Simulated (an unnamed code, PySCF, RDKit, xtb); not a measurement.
# Isomers of C3H8F2OSi, a sample narrowed down, part 2 of 3

Which of a sample of isomers of C3H8F2OSi is the most stable in the gas at 298.15 K, and what are its properties? The sample is small against all isomers, and the most stable one of this formula need not be in it.

xtb, the unnamed code and PySCF; isolated molecules.

### 5 Relaxing the best candidates

5 candidates are relaxed at B3LYP-D3(BJ)/def2-SVP (chosen among the lowest in one piece, one conformer a pattern). The first, c998a:

Input file input.yaml:

```yaml
crystal:
  periodic: [false, false, false]
  atoms:
    - {symbol: C, position_ang: [0.989192, 1.599584, 2.534842]}
    - {symbol: C, position_ang: [-1.537003, -0.054607, -0.254897]}
    - {symbol: C, position_ang: [-2.096671, 0.916369, -1.291803]}
    - {symbol: F, position_ang: [-3.188284, 0.385998, -1.895587]}
    - {symbol: F, position_ang: [-1.201906, 1.154975, -2.275269]}
    - {symbol: O, position_ang: [-0.745616, 0.648702, 0.636053]}
    - {symbol: Si, position_ang: [0.191076, 0.042328, 1.830505]}
    - {symbol: H, position_ang: [1.573595, 2.123041, 1.784224]}
    - {symbol: H, position_ang: [1.653502, 1.340544, 3.351641]}
    - {symbol: H, position_ang: [0.247221, 2.293585, 2.917852]}
    - {symbol: H, position_ang: [-0.647419, -0.666650, 2.805492]}
    - {symbol: H, position_ang: [1.163075, -0.908416, 1.279685]}
    - {symbol: H, position_ang: [-0.962431, -0.833558, -0.769627]}
    - {symbol: H, position_ang: [-2.383890, -0.525812, 0.259303]}
    - {symbol: H, position_ang: [-2.379392, 1.880809, -0.845265]}
basis:
  gaussian:
    orbitals: def2-SVP
hamiltonian:
  xc: {name: B3LYP}
  dispersion: d3bj
scf:
  lower_state_search: "off"
relax:
  f_tol: 0.006
```

The run is started by

```console
$ dft run input.yaml --threads 4 --pin off --max-ram 7830MiB --events-out events.jsonl --progress --plain --runs-dir runs
```

Standard output:

```text
Warning: RAYON_NUM_THREADS=4 ignored (pool sized by the plan → 4); use --threads N
The last accepted step is kept in runs//last_step.txt (removed where the run ends without a failure and the disk answers)
Functional definition: B3LYP
  name "B3LYP"
  parameter a0 = 0.2
  parameter ax = 0.72
  parameter ac = 0.81
  exchange = (1 - a0 - ax)*slater_x + ax*b88_x + a0*exact_x
  correlation = (1 - ac)*vwn_rpa_c + ac*lyp_c
these checks for a lower state are left out or cut short: stability, starts, cluster_reference, orbital_swaps, neighbouring_geometries, increment
1522 factors; integrals over basis functions are off by at most 3.2e-4 eV
mean field evaluation 1: about -18582.0232 eV, gradient 6.5e1 eV
mean field evaluation 2: about -18574.9736 eV, gradient 8.7e1 eV
mean field evaluation 4: about -18590.6745 eV, gradient 4.1e0 eV
mean field evaluation 8: about -18590.7372 eV, gradient 9.0e-2 eV
mean field evaluation 16: about -18590.7372 eV, gradient 4.7e-6 eV
mean field -18590.73720280 eV, -683.1969909487 hartree, gradient 4.9e-6 eV, S^2 0.000000; 0 other end points of the search recorded, 0 dependent functions left out
the calculation of the forces begins
reference -18590.73747490 eV, -683.1970009481 hartree; 33, 33 occupied and 109, 109 virtual orbitals, 1522 factors
relax step   1: F+E_penalty+E_count = -18591.23804771 eV  Δ(F+E_penalty+E_count) = +0.000e0 eV  max|allowed force component| = 8.067e-1 eV/Å  Δτ_max = 0.0000 Å  (15 SCF iters, accepted)
these checks for a lower state are left out or cut short: stability, starts, cluster_reference, orbital_swaps, neighbouring_geometries, increment
1522 factors; integrals over basis functions are off by at most 3.5e-4 eV
mean field -18590.84299209 eV, -683.2008786334 hartree, gradient 2.1e-6 eV, S^2 0.000000; 0 other end points of the search recorded, 0 dependent functions left out
the calculation of the forces begins
reference -18590.84326701 eV, -683.2008887363 hartree; 33, 33 occupied and 109, 109 virtual orbitals, 1522 factors
relax step   2: F+E_penalty+E_count = -18591.34018387 eV  Δ(F+E_penalty+E_count) = -1.021e-1 eV  max|allowed force component| = 5.796e-1 eV/Å  Δτ_max = 0.0740 Å  (18 SCF iters, accepted)
these checks for a lower state are left out or cut short: stability, starts, cluster_reference, orbital_swaps, neighbouring_geometries, increment
1522 factors; integrals over basis functions are off by at most 3.6e-4 eV
mean field evaluation 32: about -18590.8624 eV, gradient 2.3e-6 eV
mean field -18590.86239662 eV, -683.2015917367 hartree, gradient 2.3e-6 eV, S^2 0.000000; 0 other end points of the search recorded, 0 dependent functions left out
the calculation of the forces begins
reference -18590.86267193 eV, -683.2016018541 hartree; 33, 33 occupied and 109, 109 virtual orbitals, 1522 factors
relax step   3: F+E_penalty+E_count = -18591.35828598 eV  Δ(F+E_penalty+E_count) = -1.810e-2 eV  max|allowed force component| = 1.622e-1 eV/Å  Δτ_max = 0.0467 Å  (18 SCF iters, accepted)
[... from here on, the SCF cycles and remarks between the steps are left out ...]
relax step   4: F+E_penalty+E_count = -18591.36950207 eV  Δ(F+E_penalty+E_count) = -1.122e-2 eV  max|allowed force component| = 2.426e-1 eV/Å  Δτ_max = 0.1404 Å  (18 SCF iters, accepted)
relax step   5: F+E_penalty+E_count = -18591.29862480 eV  Δ(F+E_penalty+E_count) = +7.088e-2 eV  max|allowed force component| = 1.338e0 eV/Å  Δτ_max = 0.0595 Å  (19 SCF iters, rejected (line search))
relax step   6: F+E_penalty+E_count = -18591.37166752 eV  Δ(F+E_penalty+E_count) = -2.165e-3 eV  max|allowed force component| = 5.531e-2 eV/Å  Δτ_max = 0.0293 Å  (19 SCF iters, accepted)
relax step   7: F+E_penalty+E_count = -18591.37245031 eV  Δ(F+E_penalty+E_count) = -7.828e-4 eV  max|allowed force component| = 6.120e-2 eV/Å  Δτ_max = 0.0521 Å  (18 SCF iters, accepted)
relax step   8: F+E_penalty+E_count = -18591.36902998 eV  Δ(F+E_penalty+E_count) = +3.420e-3 eV  max|allowed force component| = 1.950e-1 eV/Å  Δτ_max = 0.0371 Å  (19 SCF iters, rejected (line search))
relax step   9: F+E_penalty+E_count = -18591.37312879 eV  Δ(F+E_penalty+E_count) = -6.785e-4 eV  max|allowed force component| = 1.225e-2 eV/Å  Δτ_max = 0.0177 Å  (19 SCF iters, accepted)
relax step  10: F+E_penalty+E_count = -18591.37377647 eV  Δ(F+E_penalty+E_count) = -6.477e-4 eV  max|allowed force component| = 1.750e-2 eV/Å  Δτ_max = 0.0388 Å  (18 SCF iters, accepted)
relax step  11: F+E_penalty+E_count = -18591.37407289 eV  Δ(F+E_penalty+E_count) = -2.964e-4 eV  max|allowed force component| = 7.951e-2 eV/Å  Δτ_max = 0.1072 Å  (18 SCF iters, accepted)
relax step  12: F+E_penalty+E_count = -18591.37468979 eV  Δ(F+E_penalty+E_count) = -6.169e-4 eV  max|allowed force component| = 4.398e-2 eV/Å  Δτ_max = 0.0193 Å  (19 SCF iters, accepted)
relax step  13: F+E_penalty+E_count = -18591.37491541 eV  Δ(F+E_penalty+E_count) = -2.256e-4 eV  max|allowed force component| = 2.911e-2 eV/Å  Δτ_max = 0.0127 Å  (19 SCF iters, accepted)
relax step  14: F+E_penalty+E_count = -18591.37536746 eV  Δ(F+E_penalty+E_count) = -4.521e-4 eV  max|allowed force component| = 1.889e-2 eV/Å  Δτ_max = 0.0468 Å  (18 SCF iters, accepted)
relax step  15: F+E_penalty+E_count = -18591.37394507 eV  Δ(F+E_penalty+E_count) = +1.422e-3 eV  max|allowed force component| = 1.516e-1 eV/Å  Δτ_max = 0.1207 Å  (18 SCF iters, rejected (line search))
relax step  16: F+E_penalty+E_count = -18591.37585160 eV  Δ(F+E_penalty+E_count) = -4.841e-4 eV  max|allowed force component| = 4.072e-2 eV/Å  Δτ_max = 0.0589 Å  (18 SCF iters, accepted)
relax step  17: F+E_penalty+E_count = -18591.37601272 eV  Δ(F+E_penalty+E_count) = -1.611e-4 eV  max|allowed force component| = 6.281e-2 eV/Å  Δτ_max = 0.0473 Å  (18 SCF iters, accepted)
relax step  18: F+E_penalty+E_count = -18591.37634053 eV  Δ(F+E_penalty+E_count) = -3.278e-4 eV  max|allowed force component| = 5.009e-2 eV/Å  Δτ_max = 0.0081 Å  (14 SCF iters, accepted)
relax step  19: F+E_penalty+E_count = -18591.37741485 eV  Δ(F+E_penalty+E_count) = -1.074e-3 eV  max|allowed force component| = 3.319e-2 eV/Å  Δτ_max = 0.0626 Å  (18 SCF iters, accepted)
relax step  20: F+E_penalty+E_count = -18591.37567212 eV  Δ(F+E_penalty+E_count) = +1.743e-3 eV  max|allowed force component| = 2.664e-1 eV/Å  Δτ_max = 0.1954 Å  (18 SCF iters, rejected (line search))
relax step  21: F+E_penalty+E_count = -18591.37876911 eV  Δ(F+E_penalty+E_count) = -1.354e-3 eV  max|allowed force component| = 6.536e-2 eV/Å  Δτ_max = 0.0960 Å  (18 SCF iters, accepted)
relax step  22: F+E_penalty+E_count = -18591.37969815 eV  Δ(F+E_penalty+E_count) = -9.290e-4 eV  max|allowed force component| = 1.482e-1 eV/Å  Δτ_max = 0.0986 Å  (18 SCF iters, accepted)
relax step  23: F+E_penalty+E_count = -18591.38148400 eV  Δ(F+E_penalty+E_count) = -1.786e-3 eV  max|allowed force component| = 1.127e-1 eV/Å  Δτ_max = 0.0314 Å  (18 SCF iters, accepted)
relax step  24: F+E_penalty+E_count = -18591.38719352 eV  Δ(F+E_penalty+E_count) = -5.710e-3 eV  max|allowed force component| = 1.668e-1 eV/Å  Δτ_max = 0.1651 Å  (18 SCF iters, accepted)
relax step  25: F+E_penalty+E_count = -18591.38316868 eV  Δ(F+E_penalty+E_count) = +4.025e-3 eV  max|allowed force component| = 4.261e-1 eV/Å  Δτ_max = 0.1784 Å  (18 SCF iters, rejected (line search))
relax step  26: F+E_penalty+E_count = -18591.38661652 eV  Δ(F+E_penalty+E_count) = +5.770e-4 eV  max|allowed force component| = 2.182e-1 eV/Å  Δτ_max = 0.0891 Å  (18 SCF iters, rejected (line search))
relax step  27: F+E_penalty+E_count = -18591.39063415 eV  Δ(F+E_penalty+E_count) = -3.441e-3 eV  max|allowed force component| = 5.850e-2 eV/Å  Δτ_max = 0.0446 Å  (18 SCF iters, accepted)
relax step  28: F+E_penalty+E_count = -18591.39458526 eV  Δ(F+E_penalty+E_count) = -3.951e-3 eV  max|allowed force component| = 3.221e-2 eV/Å  Δτ_max = 0.0975 Å  (18 SCF iters, accepted)
relax step  29: F+E_penalty+E_count = -18591.39786085 eV  Δ(F+E_penalty+E_count) = -3.276e-3 eV  max|allowed force component| = 1.177e-1 eV/Å  Δτ_max = 0.1463 Å  (18 SCF iters, accepted)
relax step  30: F+E_penalty+E_count = -18591.40009780 eV  Δ(F+E_penalty+E_count) = -2.237e-3 eV  max|allowed force component| = 1.163e-1 eV/Å  Δτ_max = 0.0753 Å  (18 SCF iters, accepted)
relax step  31: F+E_penalty+E_count = -18591.40511506 eV  Δ(F+E_penalty+E_count) = -5.017e-3 eV  max|allowed force component| = 1.771e-1 eV/Å  Δτ_max = 0.1135 Å  (18 SCF iters, accepted)
relax step  32: F+E_penalty+E_count = -18591.40986992 eV  Δ(F+E_penalty+E_count) = -4.755e-3 eV  max|allowed force component| = 4.048e-1 eV/Å  Δτ_max = 0.1953 Å  (18 SCF iters, accepted)
relax step  33: F+E_penalty+E_count = -18591.42239536 eV  Δ(F+E_penalty+E_count) = -1.253e-2 eV  max|allowed force component| = 3.053e-1 eV/Å  Δτ_max = 0.0576 Å  (18 SCF iters, accepted)
relax step  34: F+E_penalty+E_count = -18591.44112534 eV  Δ(F+E_penalty+E_count) = -1.873e-2 eV  max|allowed force component| = 2.134e-1 eV/Å  Δτ_max = 0.1994 Å  (18 SCF iters, accepted)
relax step  35: F+E_penalty+E_count = -18591.42680169 eV  Δ(F+E_penalty+E_count) = +1.432e-2 eV  max|allowed force component| = 5.485e-1 eV/Å  Δτ_max = 0.1093 Å  (17 SCF iters, rejected (line search))
relax step  36: F+E_penalty+E_count = -18591.44846313 eV  Δ(F+E_penalty+E_count) = -7.338e-3 eV  max|allowed force component| = 1.363e-1 eV/Å  Δτ_max = 0.0546 Å  (18 SCF iters, accepted)
relax step  37: F+E_penalty+E_count = -18591.45060811 eV  Δ(F+E_penalty+E_count) = -2.145e-3 eV  max|allowed force component| = 3.291e-2 eV/Å  Δτ_max = 0.0523 Å  (18 SCF iters, accepted)
relax step  38: F+E_penalty+E_count = -18591.45094139 eV  Δ(F+E_penalty+E_count) = -3.333e-4 eV  max|allowed force component| = 2.075e-2 eV/Å  Δτ_max = 0.0307 Å  (19 SCF iters, accepted)
relax step  39: F+E_penalty+E_count = -18591.45105138 eV  Δ(F+E_penalty+E_count) = -1.100e-4 eV  max|allowed force component| = 1.048e-2 eV/Å  Δτ_max = 0.0086 Å  (13 SCF iters, accepted)
relax step  40: F+E_penalty+E_count = -18591.45106892 eV  Δ(F+E_penalty+E_count) = -1.754e-5 eV  max|allowed force component| = 2.441e-2 eV/Å  Δτ_max = 0.0064 Å  (13 SCF iters, accepted)
these checks for a lower state are left out or cut short: stability, starts, cluster_reference, orbital_swaps, neighbouring_geometries, increment
1522 factors; integrals over basis functions are off by at most 5.3e-4 eV
mean field -18590.91436172 eV, -683.2035014190 hartree, gradient 1.8e-6 eV, S^2 0.000000; 0 other end points of the search recorded, 0 dependent functions left out
the calculation of the forces begins
reference -18590.91462710 eV, -683.2035111714 hartree; 33, 33 occupied and 109, 109 virtual orbitals, 1522 factors
relax step  41: F+E_penalty+E_count = -18591.45108728 eV  Δ(F+E_penalty+E_count) = -1.835e-5 eV  max|allowed force component| = 4.261e-3 eV/Å  Δτ_max = 0.0033 Å  (12 SCF iters, accepted)
Total energy: -18591.45135266 eV, -683.2232354718 hartree
Atom 0 at     0.854895     1.614251     2.014905 Å, force     0.002277     0.000058    -0.001756 eV/Å
Atom 1 at    -1.900227    -0.176355    -0.080383 Å, force    -0.000307     0.000258    -0.000970 eV/Å
Atom 2 at    -1.686911     1.069047    -0.921147 Å, force    -0.002065    -0.002424    -0.000256 eV/Å
Atom 3 at    -2.154337     0.852391    -2.176339 Å, force     0.000498     0.001063     0.000246 eV/Å
Atom 4 at    -0.348458     1.334088    -1.013069 Å, force     0.001037    -0.000089     0.000795 eV/Å
Atom 5 at    -1.498956     0.024281     1.242002 Å, force     0.002843     0.002456     0.001006 eV/Å
Atom 6 at     0.065355    -0.075246     1.857203 Å, force    -0.002917    -0.004261     0.001129 eV/Å
Atom 7 at     0.964878     2.085067     1.026817 Å, force    -0.000052     0.000910    -0.000321 eV/Å
Atom 8 at     1.852181     1.530610     2.478145 Å, force    -0.001026    -0.000196     0.000201 eV/Å
Atom 9 at     0.239409     2.271600     2.650008 Å, force    -0.000405    -0.000917    -0.000198 eV/Å
Atom 10 at    -0.068351    -0.701946     3.201100 Å, force    -0.000189     0.001026     0.002549 eV/Å
Atom 11 at     0.862758    -0.967375     0.961769 Å, force     0.000438     0.002460    -0.001625 eV/Å
Atom 12 at    -1.352324    -1.002185    -0.574812 Å, force     0.000064    -0.000545    -0.000622 eV/Å
Atom 13 at    -2.974923    -0.422786    -0.101100 Å, force     0.000004    -0.000245    -0.000633 eV/Å
Atom 14 at    -2.179941     1.961448    -0.497951 Å, force    -0.000199     0.000446     0.000456 eV/Å
Dipole moment:    -0.048241     0.050714     0.140802 e Å
Checks for a lower state left out: stability, starts, cluster_reference, orbital_swaps, neighbouring_geometries, increment
```

Wall time 95 s (4 threads of Arm Neoverse V1, shared host); peak memory 0.36 GiB.

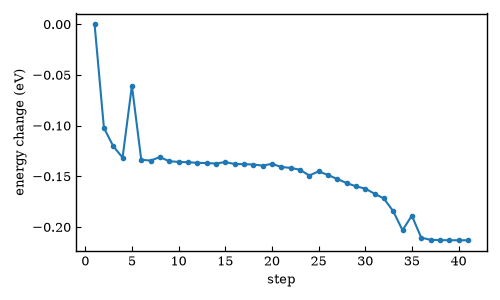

Energy along the run, all evaluated steps.

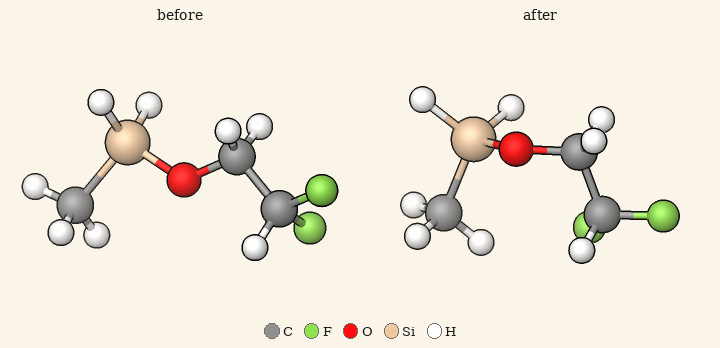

Before and after, at one scale.

After the run. Bond lengths: C2–C3 1.518 Å, C3–F4 1.357 Å, C3–F5 1.368 Å, C2–O6 1.396 Å, C1–Si7 1.872 Å, O6–Si7 1.684 Å, C1–H8 1.100 Å, C1–H9 1.103 Å, C1–H10 1.102 Å, Si7–H11 1.489 Å, Si7–H12 1.495 Å, C2–H13 1.108 Å, C2–H14 1.103 Å, C3–H15 1.104 Å. Some angles: C2–C3–F4 109.5°, C2–C3–F5 109.5°, F4–C3–F5 107.8°, C3–C2–O6 111.5°, C2–O6–Si7 127.2°, C1–Si7–O6 111.7°, C2–C3–H15 112.8°, F4–C3–H15 109.3°, F5–C3–H15 107.8°, C3–C2–H13 107.2°.

### 6 Ranking at B3LYP-D3(BJ)/def2-SVP

```tsv
label	spin	r2SCAN-D4/def2-SVP (kcal/mol)	B3LYP-D3(BJ)/def2-SVP, relaxed (kcal/mol)	time
c998a	singlet	0.0	0.0	95 s
c907a	singlet	5.9	6.8	24 s
c959d	singlet	7.2	7.1	22 s
c680b	singlet	8.0	8.3	31 s
c784a	singlet	13.6	13.2	37 s
```

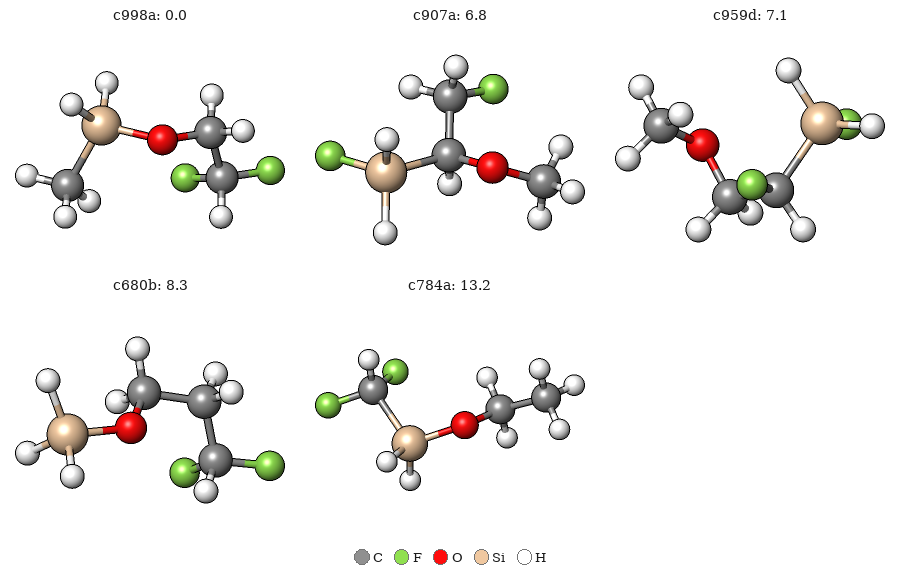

The relaxed structures, with energies at B3LYP-D3(BJ)/def2-SVP in kcal/mol.

### 7 Are they minima? Harmonic frequencies

The lowest few in one piece go on as finalists (c784a drops out). In this search the thermal terms come from GFN2-xTB at its own nearest minimum. The first, c998a:

Input file start.xyz:

```xyz
15
c998a
C      0.854895     1.614251     2.014905
C     -1.900227    -0.176355    -0.080383
C     -1.686911     1.069047    -0.921147
F     -2.154337     0.852391    -2.176339
F     -0.348458     1.334088    -1.013069
O     -1.498956     0.024281     1.242002
Si     0.065355    -0.075246     1.857203
H      0.964878     2.085067     1.026817
H      1.852181     1.530610     2.478145
H      0.239409     2.271600     2.650008
H     -0.068351    -0.701946     3.201100
H      0.862758    -0.967375     0.961769
H     -1.352324    -1.002185    -0.574812
H     -2.974923    -0.422786    -0.101100
H     -2.179941     1.961448    -0.497951
```

The run is started by

```console
$ xtb start.xyz --gfn 2 --ohess tight
```

Standard output, shortened:

```text
[...]
         ::                     SUMMARY                     ::
         :::::::::::::::::::::::::::::::::::::::::::::::::::::
         :: total energy             -25.811164431129 Eh    ::
         :: gradient norm              0.000440610683 Eh/a0 ::
         :: HOMO-LUMO gap              6.229801901673 eV    ::
         ::.................................................::
         :: SCC energy               -25.994982260928 Eh    ::
         :: -> isotropic ES            0.060296144671 Eh    ::
         :: -> anisotropic ES          0.002914982366 Eh    ::
         :: -> anisotropic XC         -0.009688126751 Eh    ::
         :: -> dispersion             -0.009133233273 Eh    ::
         :: repulsion energy           0.183817829799 Eh    ::
         :: add. restraining           0.000000000000 Eh    ::
         :: total charge               0.000000000000 e     ::
         :::::::::::::::::::::::::::::::::::::::::::::::::::::
[...]
          | TOTAL ENERGY              -25.811164431131 Eh   |
          | TOTAL ENTHALPY            -25.694370302338 Eh   |
          | TOTAL FREE ENERGY         -25.739426186668 Eh   |
          | GRADIENT NORM               0.000440602581 Eh/α |
[...]
```

### 8 Zero-point energy and free-energy terms

As xtb prints them, at 298.15 K, with its own treatment of low modes:

```tsv
label	SMILES	spin	lowest mode (cm⁻¹)	zero-point (kcal/mol)	G − E (kcal/mol)
c998a	C[SiH2]OCC(F)F	singlet	32	66.8	45.0
c907a	CO[C@H](CF)[SiH2]F	singlet	41	67.0	45.0
c959d	COC[C@H](F)[SiH2]F	singlet	31	67.3	45.6
c680b	FC(F)CCO[SiH3]	singlet	25	66.0	44.2
```

### 9 The final energy

Each finalist gets a single point at CCSD(T)/def2-SVP + MP2/def2-TZVPP - MP2/def2-SVP.

c998a, CCSD(T)/def2-SVP:

Input file input.yaml:

```yaml
crystal:
  periodic: [false, false, false]
  atoms:
    - {symbol: C, position_ang: [0.854895, 1.614251, 2.014905]}
    - {symbol: C, position_ang: [-1.900227, -0.176355, -0.080383]}
    - {symbol: C, position_ang: [-1.686911, 1.069047, -0.921147]}
    - {symbol: F, position_ang: [-2.154337, 0.852391, -2.176339]}
    - {symbol: F, position_ang: [-0.348458, 1.334088, -1.013069]}
    - {symbol: O, position_ang: [-1.498956, 0.024281, 1.242002]}
    - {symbol: Si, position_ang: [0.065355, -0.075246, 1.857203]}
    - {symbol: H, position_ang: [0.964878, 2.085067, 1.026817]}
    - {symbol: H, position_ang: [1.852181, 1.530610, 2.478145]}
    - {symbol: H, position_ang: [0.239409, 2.271600, 2.650008]}
    - {symbol: H, position_ang: [-0.068351, -0.701946, 3.201100]}
    - {symbol: H, position_ang: [0.862758, -0.967375, 0.961769]}
    - {symbol: H, position_ang: [-1.352324, -1.002185, -0.574812]}
    - {symbol: H, position_ang: [-2.974923, -0.422786, -0.101100]}
    - {symbol: H, position_ang: [-2.179941, 1.961448, -0.497951]}
basis:
  gaussian:
    orbitals: def2-SVP
correlation:
  method: ccsd_t
  frozen_orbitals: {O: 1, Si: 5, F: 1, C: 1, H: 0}
```

The run is started by

```console
$ dft run input.yaml --threads 4 --pin off --max-ram 7830MiB --events-out events.jsonl --progress --plain --runs-dir runs
```

Standard output, shortened:

```text
Warning: RAYON_NUM_THREADS=4 ignored (pool sized by the plan → 4); use --threads N
Functional definition: HF
  name "HF"
[...]
1405 factors; integrals over basis functions are off by at most 1.5e-3 eV
[...]
mean field -18519.55857953 eV, -680.5812247902 hartree, gradient 2.0e-6 eV, S^2 0.000000; 0 other end points of the search recorded, 0 dependent functions left out
11 core orbitals not correlated: weight in the atoms' cores, before any rotation towards them, 1.000 or more for the frozen orbitals, at most 0.000 for the correlated occupied ones
reference -18519.55857953 eV, -680.5812247902 hartree; 22, 22 occupied and 109, 109 virtual orbitals, 1405 factors
second order -28.98532008 eV of doubles, -0.00000000 eV of singles
cycle   1  -29.81580694 eV  change   -8.3e-1 eV  update   1.2e-1
[...]
cycle   9  -30.68718205 eV  change   -1.2e-5 eV  update   1.4e-5
perturbative correction -0.72173783 eV, -0.0265233759 hartree
Total energy: -18550.96749941 eV, -681.7354813060 hartree
```

Wall time 38 s (4 threads of Arm Neoverse V1, shared host); peak memory 1.2 GiB.

### 10 c998a at MP2/def2-TZVPP

Input file input.yaml:

```yaml
crystal:
  periodic: [false, false, false]
  atoms:
    - symbol: C
      position_ang: [0.854895, 1.614251, 2.014905]
    - symbol: C
      position_ang: [-1.900227, -0.176355, -0.080383]
    - symbol: C
      position_ang: [-1.686911, 1.069047, -0.921147]
    - symbol: F
      position_ang: [-2.154337, 0.852391, -2.176339]
    - symbol: F
      position_ang: [-0.348458, 1.334088, -1.013069]
    - symbol: O
      position_ang: [-1.498956, 0.024281, 1.242002]
    - symbol: Si
      position_ang: [0.065355, -0.075246, 1.857203]
    - symbol: H
      position_ang: [0.964878, 2.085067, 1.026817]
    - symbol: H
      position_ang: [1.852181, 1.530610, 2.478145]
    - symbol: H
      position_ang: [0.239409, 2.271600, 2.650008]
    - symbol: H
      position_ang: [-0.068351, -0.701946, 3.201100]
    - symbol: H
      position_ang: [0.862758, -0.967375, 0.961769]
    - symbol: H
      position_ang: [-1.352324, -1.002185, -0.574812]
    - symbol: H
      position_ang: [-2.974923, -0.422786, -0.101100]
    - symbol: H
      position_ang: [-2.179941, 1.961448, -0.497951]
basis:
  gaussian:
    orbitals: def2-TZVPP
correlation:
  method: mp2
  frozen_orbitals: {O: 1, Si: 5, F: 1, C: 1, H: 0}
```

The run is started by

```console
$ dft run input.yaml --threads 4 --pin off --max-ram 7830MiB --events-out events.jsonl --progress --plain --runs-dir runs
```

Standard output, shortened:

```text
Warning: RAYON_NUM_THREADS=4 ignored (pool sized by the plan → 4); use --threads N
[... 2 set-up lines as earlier in the session ...]
[...]
2047 factors; integrals over basis functions are off by at most 1.2e-3 eV
[...]
mean field -18535.35050407 eV, -681.1615673129 hartree, gradient 7.1e-6 eV, S^2 0.000000; 0 other end points of the search recorded, 0 dependent functions left out
11 core orbitals not correlated: weight in the atoms' cores, before any rotation towards them, 1.000 or more for the frozen orbitals, at most 0.000 for the correlated occupied ones
reference -18535.35050407 eV, -681.1615673129 hartree; 22, 22 occupied and 307, 307 virtual orbitals, 2047 factors
second order -37.19937745 eV of doubles, -0.00000000 eV of singles
Total energy: -18572.54988153 eV, -682.5286192196 hartree
```

Run time: 9.3 s. Hardware: 4 threads of Arm Neoverse V1, shared host; peak memory 1.2 GiB.

(Continued in part 3 of 3.)
